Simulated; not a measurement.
# Tunnelling across a vacuum gap: Be(0001) / vacuum / Be(0001)

Runs of a Be(0001) / vacuum / Be(0001), by LDA; each point is a run of its own. The atoms stand where they were built, without relaxation. Vacuum is counted from one last atomic plane to the next. Both spins are treated alike. The vertical scale is logarithmic.

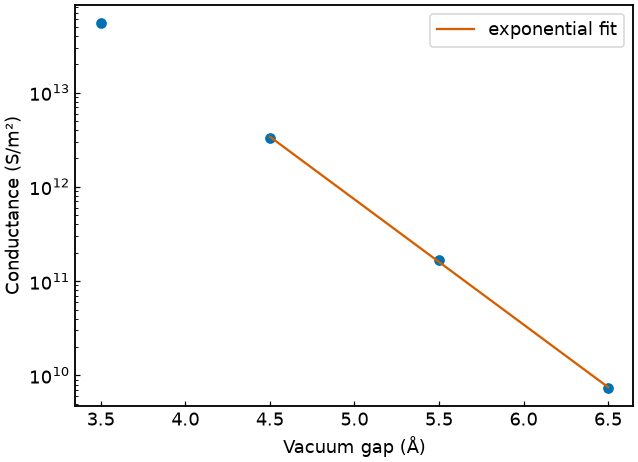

At the wider gaps the conductance falls by a factor e for every 0.33 Å, which is a decay of β = 3.06 per Å.

Values given without a source come from calculations.

Wall times in the study that this comes from, which may hold more runs than are used here (SCF and current under bias, LDA, Be, 28 atoms, k-mesh 10×10×1, cutoff 420 eV): 4 runs, 42 to 49 s each, on 8 threads of Arm Neoverse V2, shared host.
